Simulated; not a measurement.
# States layer by layer in N/Al(100)

The density of states of N/Al(100), projected onto the atoms of each layer (PBE, 6 × 6 k-points in the plane). Symbols along the top name the layers, the dashed line is the Fermi level. The brightest or darkest 1 % of values share one colour.

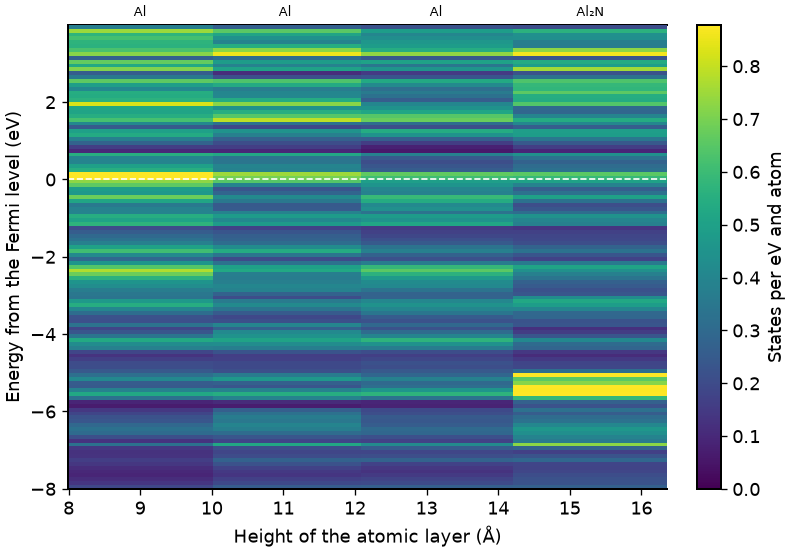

Within 1 eV of the Fermi level the Al layer at 9.0 Å has the most states, 0.52 per eV and atom, and the Al₂N layer at 15.3 Å the fewest, 0.35. There is one N atom to 16.4 Å² of surface. N sits on the upper face alone, in hollows; whether it would rather sit elsewhere isn't told here. The lower face is bare.

Values given without a source come from calculations.

Measured cost: 86 s on 2 threads of Arm Neoverse V1, shared host (relaxation of atoms and DOS, PBE, Al8N, 18 atoms, k-mesh 6×6×1, cutoff 420 eV).
